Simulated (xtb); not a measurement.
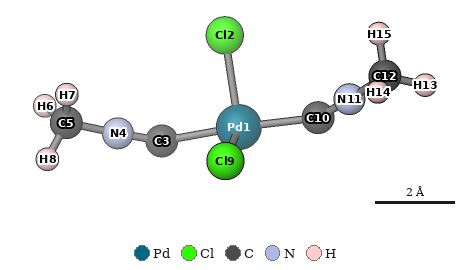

The input geometry (ball-and-stick view, seen at a tilt; atoms are numbered from 1 in the order of the input). Sticks mark near contacts.

# Frequency calculation of C4H6Cl2N2Pd (part 1 of 2)

C4H6Cl2N2Pd (trans-PdCl2(CNMe)2), multiplicity 3, computed with GFN2-xTB (xtb 6.7.1).

The geometry was optimised with GFN2-xTB.

Input file (coord):
```
$coord
     -0.003212534412     -0.001417294593     -1.913045345004  pd
      3.602006966149      0.024774309494      0.686991035346  cl
     -0.025492405421      3.869932336099     -2.115548396519  c
     -0.025397919115      5.737680945895     -0.957202973907  n
     -0.019577562651      7.895842666524      0.536190890601  c
      1.530035654065      9.127641743600     -0.041385002129  h
      0.229677313187      7.346007953303      2.509442909936  h
     -1.815516579712      8.884282813271      0.314866166885  h
     -3.625666337229     -0.042896783029      0.662084445024  cl
      0.025341227331     -3.873390534907     -2.113318519691  c
      0.026815213708     -5.736509315698     -0.947697651500  n
      0.025511302682     -7.892800207463      0.548322932321  c
      0.004195191997     -9.573617109012     -0.647193403162  h
     -1.648408098511     -7.871521891300      1.753042234032  h
      1.719707465193     -7.893934043138      1.724431780505  h
$end
```

Hardware: 1 thread of Arm Neoverse N1, 98 GiB of memory available, shared host.

Launch command:
```bash
xtb coord --uhf 2 --gfn 2 --hess --parallel 1 > run.log
```

Output:
```
* xtb version 6.7.1
   ID    Z sym.   atoms
    1   46 pd     1
    2   17 cl     2, 9
    3    6 c      3, 5, 10, 12
    4    7 n      4, 11
    5    1 h      6-8, 13-15

           -------------------------------------------------
          |                Calculation Setup                |
           -------------------------------------------------

          program call               : xtb coord --uhf 2 --gfn 2 --hess --parallel 1
          coordinate file            : coord
          omp threads                :                     1

           -------------------------------------------------
          |                 G F N 2 - x T B                 |
           -------------------------------------------------

      * Hamiltonian:
        H0-scaling (s, p, d)           1.850000    2.230000    2.230000
        zeta-weighting                 0.500000
      * Dispersion:
        s8                             2.700000
        a1                             0.520000
        a2                             5.000000
        s9                             5.000000
      * Repulsion:
        kExp                           1.500000    1.000000
        rExp                           1.000000
      * Coulomb:
        alpha                          2.000000
        third order                    shell-resolved
        anisotropic                    true
        a3                             3.000000
        a5                             4.000000
        cn-shift                       1.200000
        cn-exp                         4.000000
        max-rad                        5.000000

          ...................................................
          :                      SETUP                      :
          :.................................................:
          :  # basis functions                  60          :
          :  # atomic orbitals                  57          :
          :  # shells                           27          :
          :  # electrons                        56          :
          :  max. iterations                   250          :
          :  Hamiltonian                  GFN2-xTB          :
          :  restarted?                      false          :
          :  GBSA solvation                  false          :
          :  PC potential                    false          :
          :  electronic temp.          300.0000000     K    :
          :  accuracy                    1.0000000          :
          :  -> integral cutoff          0.2500000E+02      :
          :  -> integral neglect         0.1000000E-07      :
          :  -> SCF convergence          0.1000000E-05 Eh   :
          :  -> wf. convergence          0.1000000E-03 e    :
          :  Broyden damping             0.4000000          :
          :  net charge                          0          :
          :  unpaired electrons                  2          :
          ...................................................

 iter      E             dE          RMSdq      gap      omega  full diag
   1    -30.9120380 -0.309120E+02  0.105E+01    5.63       0.0  T
   2    -31.3242366 -0.412199E+00  0.686E+00    2.28       1.0  T
   3    -31.3551377 -0.309012E-01  0.291E+00    2.24       1.0  T
   4    -31.3561160 -0.978296E-03  0.365E+00    2.42       1.0  T
   5    -31.4043265 -0.482105E-01  0.739E-01    2.32       1.0  T
   6    -31.4052749 -0.948359E-03  0.250E-01    2.31       1.0  T
   7    -31.4056489 -0.373968E-03  0.142E-01    2.30       1.0  T
   8    -31.4057197 -0.708710E-04  0.748E-02    2.31       1.0  T
   9    -31.4057252 -0.546968E-05  0.512E-02    2.31       1.0  T
  10    -31.4057371 -0.118823E-04  0.309E-02    2.31       1.0  T
  11    -31.4057421 -0.503079E-05  0.130E-02    2.31       2.0  T
  12    -31.4057423 -0.168026E-06  0.400E-03    2.31       6.4  T
  13    -31.4057423 -0.553644E-07  0.117E-03    2.31      22.0  T
  14    -31.4057424 -0.241362E-08  0.537E-04    2.31      48.1  T
  15    -31.4057424 -0.787470E-09  0.266E-04    2.31      97.2  T

   *** convergence criteria satisfied after 15 iterations ***

         #    Occupation            Energy/Eh            Energy/eV
      -------------------------------------------------------------
         1        2.0000           -1.0319517             -28.0808
       ...           ...                  ...                  ...
        23        2.0000           -0.4013764             -10.9220
        24        2.0000           -0.3914420             -10.6517
        25        2.0000           -0.3775247             -10.2730
        26        2.0000           -0.3771988             -10.2641
        27        2.0000           -0.3751284             -10.2078
        28        1.0000           -0.3542913              -9.6408
        29        1.0000           -0.3349470              -9.1144 (HOMO)
        30                         -0.2501495              -6.8069 (LUMO)
        31                         -0.2404627              -6.5433
        32                         -0.2336457              -6.3578
        33                         -0.2305971              -6.2749
        34                          0.0050060               0.1362
       ...                                ...                  ...
        57                          1.0290998              28.0032
      -------------------------------------------------------------
                  HL-Gap            0.0847975 Eh            2.3075 eV
             Fermi-level           -0.3285871 Eh           -8.9413 eV

 transition dipole moment (au) for excitation:          28          29
     X       Y       Z
   0.2364   0.0031   0.0014  total (au/Debye):    0.236   0.601
 dE (eV)             :    0.526
 oscillator strength :  0.10198E-02

 SCC (total)                   0 d,  0 h,  0 min,  0.029 sec
 SCC setup                      ...        0 min,  0.000 sec (  0.424%)
 Dispersion                     ...        0 min,  0.000 sec (  0.299%)
 classical contributions        ...        0 min,  0.000 sec (  0.059%)
 integral evaluation            ...        0 min,  0.003 sec (  9.558%)
 iterations                     ...        0 min,  0.015 sec ( 54.084%)
 molecular gradient             ...        0 min,  0.006 sec ( 20.446%)
 printout                       ...        0 min,  0.004 sec ( 14.974%)

         :::::::::::::::::::::::::::::::::::::::::::::::::::::
         ::                     SUMMARY                     ::
         :::::::::::::::::::::::::::::::::::::::::::::::::::::
         :: total energy             -31.080505549153 Eh    ::
         :: gradient norm              0.000159724465 Eh/a0 ::
         :: HOMO-LUMO gap              2.307456066627 eV    ::
         ::.................................................::
         :: SCC energy               -31.405757581650 Eh    ::
         :: -> isotropic ES            0.037818580389 Eh    ::
         :: -> anisotropic ES         -0.012173292081 Eh    ::
         :: -> anisotropic XC          0.021539067086 Eh    ::
         :: -> dispersion             -0.013193982047 Eh    ::
         :: repulsion energy           0.325252032497 Eh    ::
         :: add. restraining           0.000000000000 Eh    ::
         :: total charge               0.000000000000 e     ::
         :::::::::::::::::::::::::::::::::::::::::::::::::::::

           -------------------------------------------------
          |                Numerical Hessian                |
           -------------------------------------------------
step length          :   0.00500
SCC accuracy         :   0.30000
Hessian scale factor :   1.00000
frozen atoms in %    :   0.00000    0
RMS gradient         :   0.00016
estimated CPU  time      0.03 min

writing file <hessian>, containing the non-mass-weighted Hessian matrix in atomic units (Eₕ/Bohr²).

 projected vibrational frequencies (cm⁻¹)
eigval :       -0.00    -0.00    -0.00     0.00     0.00     0.00
eigval :      -26.70    17.32    25.44    31.59    31.93    49.00
eigval :       55.89   135.86   136.96   162.76   185.20   221.47
eigval :      241.53   260.21   261.38   303.65   332.93   337.82
eigval :      373.44  1028.97  1037.35  1071.73  1071.98  1078.84
eigval :     1079.71  1373.18  1373.86  1418.74  1420.03  1420.33
eigval :     1420.95  2231.78  2240.30  2989.43  2992.35  2996.81
eigval :     2998.59  3002.49  3003.76
           -------------------------------------------------
          |                Property Printout                |
           -------------------------------------------------

    * Orbital Energies and Occupations

         #    Occupation            Energy/Eh            Energy/eV
      -------------------------------------------------------------
         1        2.0000           -1.0319525             -28.0809
       ...           ...                  ...                  ...
        17        2.0000           -0.4859358             -13.2230
        18        2.0000           -0.4832019             -13.1486
        19        2.0000           -0.4260187             -11.5926
        20        2.0000           -0.4109325             -11.1820
        21        2.0000           -0.4025275             -10.9533
        22        2.0000           -0.4015865             -10.9277
        23        2.0000           -0.4013764             -10.9220
        24        2.0000           -0.3914427             -10.6517
        25        2.0000           -0.3775248             -10.2730
        26        2.0000           -0.3771992             -10.2641
        27        2.0000           -0.3751283             -10.2078
        28        1.0000           -0.3542915              -9.6408
        29        1.0000           -0.3349472              -9.1144 (HOMO)
        30                         -0.2501493              -6.8069 (LUMO)
        31                         -0.2404625              -6.5433
        32                         -0.2336455              -6.3578
        33                         -0.2305970              -6.2749
        34                          0.0050063               0.1362
        35                          0.0445946               1.2135
        36                          0.0761312               2.0716
        37                          0.0765259               2.0824
        38                          0.0766883               2.0868
        39                          0.0767126               2.0875
        40                          0.0769188               2.0931
       ...                                ...                  ...
        57                          1.0291001              28.0032
      -------------------------------------------------------------
                  HL-Gap            0.0847979 Eh            2.3075 eV
             Fermi-level           -0.3285871 Eh           -8.9413 eV
```
